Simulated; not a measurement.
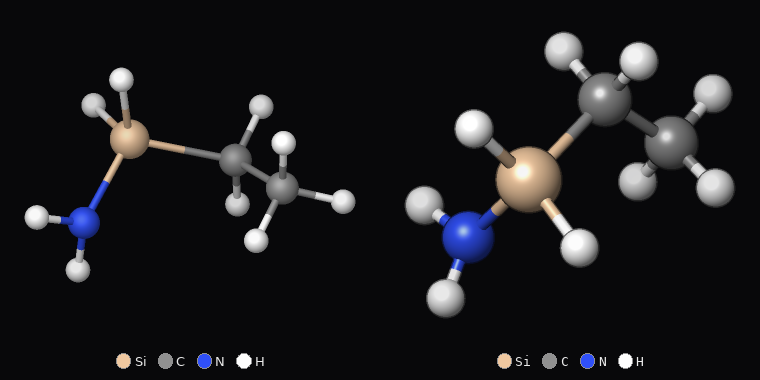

Two views of one molecule.

Computed geometry: PBE0-D4/def2-TZVP optimisation.

> Give the formula.

C₂H₉NSi, 13 atoms: 2 carbon, 9 hydrogen, 1 nitrogen and 1 silicon.

> How many bonds of each kind are drawn?

5 C–H, 2 N–H, 2 Si–H, 1 C–Si, 1 C–C, 1 N–Si. Sticks follow a distance rule.

> Give the symmetry (Schoenflies symbol).

C1.

Time and hardware: the PBE0-D4/def2-TZVP run behind this (13 atoms in its input) took 33 s of wall time on 4 threads of Arm Neoverse V2. The host was shared, and the program was a development build.
